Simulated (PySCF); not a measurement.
**What a change does: NMR shielding calculation on CH₁₉BN₂O₅Si₆**

System: CH₁₉BN₂O₅Si₆, SMILES N[Si](O[SiH3])(OB(O)O)[Si](C[SiH3])(N[SiH3])O[SiH3].
Method of run 1: GIAO PBE0/pcSseg-1 NMR shielding, non-relativistic, gas phase (PySCF 2.14.0).

The geometry comes from this level: GFN2-xTB. Text and figures count atoms from 1; the logs count them from 0 in places.

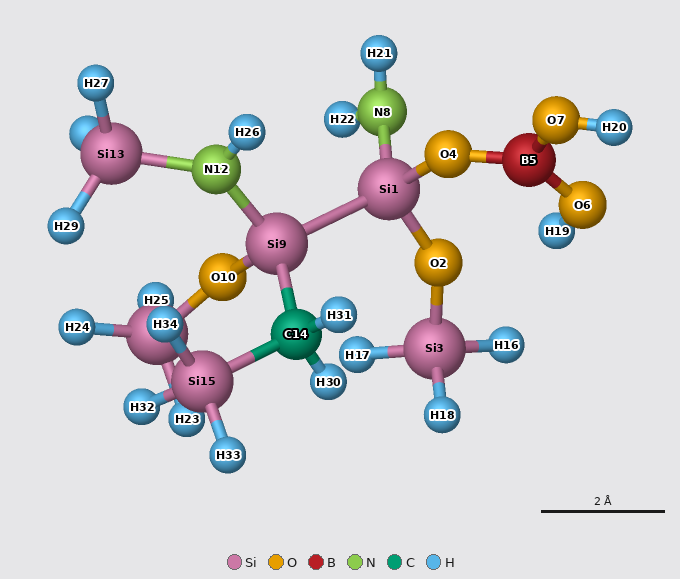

The structure as given in the input (ball-and-stick view, seen at a tilt; atoms are numbered from 1 in the order of the input).

### Input file, run 1
```
{"job": {"kind": "nmr", "xc": "PBE0", "basis": "pcSseg-1", "pop": false, "grid": 3}, "charge": 0, "multiplicity": 1}
Si     1.220600    -0.467911    -1.204380
O      2.399160    -0.856466    -0.123675
Si     2.790726    -1.457565     1.326250
O      1.730698     0.815912    -2.052289
B      2.904391     1.453333    -2.244620
O      4.057162     1.059887    -1.636567
O      2.919450     2.535235    -3.061673
N      1.227437    -1.800840    -2.310019
Si    -0.633740     0.154890    -0.065053
O     -1.036120    -1.202830     0.751460
Si    -1.685975    -2.088908     1.932214
N     -1.978002     0.475645    -1.120004
Si    -3.611803    -0.082782    -1.029584
C     -0.406070     1.562703     1.210537
Si    -1.950441     2.059064     2.189995
H      4.124937    -2.022685     1.118786
H      1.814507    -2.466943     1.736094
H      2.820607    -0.335898     2.270685
H      3.930044     0.292269    -1.075961
H      3.789866     2.925138    -3.142992
H      0.928646    -1.618892    -3.255563
H      0.842391    -2.676877    -1.994228
H     -1.001734    -1.763995     3.185899
H     -3.118911    -1.807929     2.023375
H     -1.429304    -3.471250     1.522753
H     -1.773709     1.119437    -1.865312
H     -4.282682     0.536797    -2.177646
H     -3.657829    -1.544160    -1.143582
H     -4.242579     0.335337     0.227115
H      0.371467     1.256362     1.912475
H     -0.015620     2.441171     0.695253
H     -2.544536     0.906187     2.873320
H     -1.561422     3.045092     3.212777
H     -2.941611     2.691473     1.314158
```

The first line tells a small driver script what to run in PySCF; the rest is the geometry in Å.

Command:
```bash
OMP_NUM_THREADS=1 python <driver script> task.json out
```

Hardware: 1 CPU thread, shared host.

### Output, shortened to warnings, some set-up lines, iterations and results (run 1)
```
coarse grid: 31256 points
[...]
cycle   1  E = -2295.4064401429  dE =  1.875e+00  |g| = 1.554e+00  |ddm| = 5.434e+00
cycle   2  E = -2294.9222151409  dE =  4.842e-01  |g| = 2.234e+00  |ddm| = 2.689e+00
cycle   3  E = -2295.8269810363  dE = -9.048e-01  |g| = 2.106e-01  |ddm| = 1.840e+00
cycle   4  E = -2295.8337830656  dE = -6.802e-03  |g| = 9.025e-02  |ddm| = 2.174e-01
cycle   5  E = -2295.8352352096  dE = -1.452e-03  |g| = 1.293e-02  |ddm| = 6.994e-02
cycle   6  E = -2295.8352586150  dE = -2.341e-05  |g| = 6.176e-03  |ddm| = 1.504e-02
cycle   7  E = -2295.8352660630  dE = -7.448e-06  |g| = 1.105e-03  |ddm| = 5.569e-03
cycle   8  E = -2295.9606451552  dE = -5.389e-05  |g| = 1.442e-02  |ddm| = 3.615e-02
cycle   9  E = -2295.9605974677  dE =  4.769e-05  |g| = 2.157e-02  |ddm| = 2.493e-02
cycle  10  E = -2295.9606821417  dE = -8.467e-05  |g| = 1.350e-03  |ddm| = 1.557e-02
cycle  11  E = -2295.9606824621  dE = -3.204e-07  |g| = 4.134e-04  |ddm| = 1.408e-03
cycle  12  E = -2295.9606824923  dE = -3.015e-08  |g| = 8.134e-05  |ddm| = 3.298e-04
cycle  13  E = -2295.9606824933  dE = -9.859e-10  |g| = 3.784e-05  |ddm| = 9.201e-05
cycle  14  E = -2295.9606824935  dE = -2.510e-10  |g| = 9.969e-06  |ddm| = 3.610e-05
converged SCF energy = -2295.9606824935

GIAO shielding tensors (ppm)
atom      isotropic    diamagn.    paramagn.     s11        s22        s33       span
  0 Si     393.204     885.172    -491.968    372.399    395.010    412.204     39.805
  1 O      275.434     408.159    -132.724    218.850    291.105    316.348     97.498
  2 Si     393.073     882.897    -489.824    357.085    361.426    460.708    103.622
  3 O      224.767     407.333    -182.566    171.172    247.013    256.118     84.946
  4 B       83.820     198.256    -114.436     75.905     86.926     88.629     12.724
  5 O      239.910     389.759    -149.849    174.268    260.822    284.640    110.372
  6 O      249.562     384.300    -134.738    177.185    275.301    296.200    119.015
  7 N      229.517     323.120     -93.603    205.258    218.188    265.106     59.848
  8 Si     362.731     888.445    -525.714    343.623    363.417    381.153     37.530
  9 O      306.680     407.117    -100.437    236.520    319.394    364.127    127.607
 10 Si     391.005     883.599    -492.594    352.718    361.604    458.692    105.974
 11 N      250.843     332.078     -81.235    216.553    244.520    291.457     74.903
 12 Si     407.703     881.460    -473.756    362.117    398.264    462.728    100.611
 13 C      184.754     267.658     -82.903    175.541    180.153    198.568     23.027
 14 Si     427.778     881.541    -453.764    408.103    410.533    464.698     56.594
 15 H       26.474      29.237      -2.763     22.331     24.550     32.540     10.208
 16 H       26.511      33.430      -6.919     22.569     26.387     30.577      8.008
 17 H       26.510      33.156      -6.646     23.152     25.392     30.986      7.834
 18 H       27.065      35.022      -7.957     16.758     25.611     38.825     22.067
 19 H       28.454      28.098       0.357     21.338     24.369     39.656     18.317
 20 H       30.691      32.339      -1.648     24.773     25.943     41.357     16.585
 21 H       30.818      34.585      -3.767     24.555     27.067     40.833     16.278
 22 H       26.502      32.684      -6.182     23.366     24.752     31.388      8.021
 23 H       26.310      31.487      -5.177     22.639     25.257     31.036      8.398
 24 H       26.535      31.622      -5.086     22.687     24.762     32.157      9.470
 25 H       32.090      37.581      -5.491     23.245     29.422     43.603     20.358
 26 H       26.967      29.167      -2.200     23.355     24.704     32.842      9.487
 27 H       26.879      31.004      -4.125     23.284     25.368     31.984      8.699
 28 H       26.797      30.878      -4.081     22.664     26.440     31.286      8.622
[...]
```

Run 2 used a changed input.

### The two runs side by side

```csv
quantity,run 1,run 2
outcome,converged,converged
total energy (hartree),−2295.960682,−2295.960673
HOMO (eV),−6.96,−6.96
LUMO (eV),−0.38,−0.38
dipole moment (D),1.60,1.60
shielding of Si1 (ppm),393.2,393.2
shielding of O2 (ppm),275.4,275.4
shielding of O4 (ppm),224.8,224.8
shielding of N8 (ppm),229.5,229.5
shielding of O10 (ppm),306.7,306.7
shielding of C14 (ppm),184.8,184.7
shielding of Si15 (ppm),427.8,427.8
SCF iterations,14,14
basis functions,392,392
wall time (shared host),5 min,4.5 min
```

Which change of the input explains these differences?

The change (lines with − go, lines with + come):
```diff
-"pop": false
-"grid": 3
```

The energy of run 2 is 0.01 kcal/mol higher, which measures how much it depends on this numerical setting. No shielding changes by as much as 0.05 ppm. The number of SCF iterations is the same.

### Output, shortened to warnings, some set-up lines, iterations and results (run 2)
```
coarse grid: 31256 points
[...]
cycle   1  E = -2295.4064401429  dE =  1.875e+00  |g| = 1.554e+00  |ddm| = 5.434e+00
cycle   2  E = -2294.9222151409  dE =  4.842e-01  |g| = 2.234e+00  |ddm| = 2.689e+00
cycle   3  E = -2295.8269810363  dE = -9.048e-01  |g| = 2.106e-01  |ddm| = 1.840e+00
cycle   4  E = -2295.8337830656  dE = -6.802e-03  |g| = 9.025e-02  |ddm| = 2.174e-01
cycle   5  E = -2295.8352352096  dE = -1.452e-03  |g| = 1.293e-02  |ddm| = 6.994e-02
cycle   6  E = -2295.8352586150  dE = -2.341e-05  |g| = 6.176e-03  |ddm| = 1.504e-02
cycle   7  E = -2295.8352660630  dE = -7.448e-06  |g| = 1.105e-03  |ddm| = 5.569e-03
cycle   8  E = -2295.9606357960  dE = -5.363e-05  |g| = 1.440e-02  |ddm| = 3.600e-02
cycle   9  E = -2295.9605881726  dE =  4.762e-05  |g| = 2.155e-02  |ddm| = 2.490e-02
cycle  10  E = -2295.9606727296  dE = -8.456e-05  |g| = 1.349e-03  |ddm| = 1.556e-02
cycle  11  E = -2295.9606730495  dE = -3.200e-07  |g| = 4.130e-04  |ddm| = 1.406e-03
cycle  12  E = -2295.9606730796  dE = -3.008e-08  |g| = 8.119e-05  |ddm| = 3.292e-04
cycle  13  E = -2295.9606730806  dE = -9.713e-10  |g| = 3.777e-05  |ddm| = 9.182e-05
cycle  14  E = -2295.9606730809  dE = -2.547e-10  |g| = 9.946e-06  |ddm| = 3.600e-05
converged SCF energy = -2295.9606730809

GIAO shielding tensors (ppm)
atom      isotropic    diamagn.    paramagn.     s11        s22        s33       span
  0 Si     393.209     885.172    -491.962    372.402    395.019    412.207     39.805
  1 O      275.419     408.158    -132.740    218.830    291.098    316.328     97.498
  2 Si     393.076     882.897    -489.822    357.086    361.428    460.713    103.627
  3 O      224.764     407.335    -182.571    171.170    247.006    256.115     84.945
  4 B       83.821     198.257    -114.436     75.905     86.927     88.630     12.725
  5 O      239.909     389.760    -149.850    174.270    260.817    284.641    110.372
  6 O      249.563     384.300    -134.737    177.186    275.302    296.200    119.014
  7 N      229.512     323.120     -93.609    205.257    218.173    265.105     59.848
  8 Si     362.733     888.446    -525.713    343.624    363.422    381.155     37.532
  9 O      306.676     407.118    -100.443    236.514    319.389    364.124    127.609
 10 Si     391.003     883.599    -492.597    352.719    361.601    458.689    105.969
 11 N      250.842     332.075     -81.233    216.555    244.519    291.451     74.896
 12 Si     407.701     881.459    -473.759    362.110    398.262    462.730    100.620
 13 C      184.749     267.652     -82.903    175.531    180.149    198.566     23.035
 14 Si     427.782     881.542    -453.760    408.104    410.540    464.703     56.599
 15 H       26.474      29.237      -2.763     22.331     24.550     32.540     10.208
 16 H       26.511      33.430      -6.919     22.569     26.387     30.577      8.008
 17 H       26.510      33.156      -6.646     23.151     25.393     30.986      7.834
 18 H       27.065      35.022      -7.957     16.758     25.611     38.825     22.067
 19 H       28.454      28.098       0.357     21.338     24.369     39.656     18.317
 20 H       30.691      32.339      -1.649     24.773     25.943     41.357     16.584
 21 H       30.818      34.585      -3.767     24.555     27.066     40.832     16.277
 22 H       26.502      32.684      -6.182     23.367     24.752     31.388      8.021
 23 H       26.310      31.487      -5.177     22.638     25.256     31.036      8.398
 24 H       26.535      31.622      -5.087     22.687     24.762     32.156      9.470
 25 H       32.090      37.581      -5.490     23.245     29.422     43.603     20.358
 26 H       26.967      29.167      -2.200     23.355     24.704     32.842      9.487
 27 H       26.878      31.004      -4.126     23.284     25.367     31.983      8.699
 28 H       26.797      30.878      -4.081     22.664     26.440     31.286      8.622
[...]
```

Hardware for the timed runs behind this: one thread of Arm Neoverse V1. The machines were shared with other jobs.
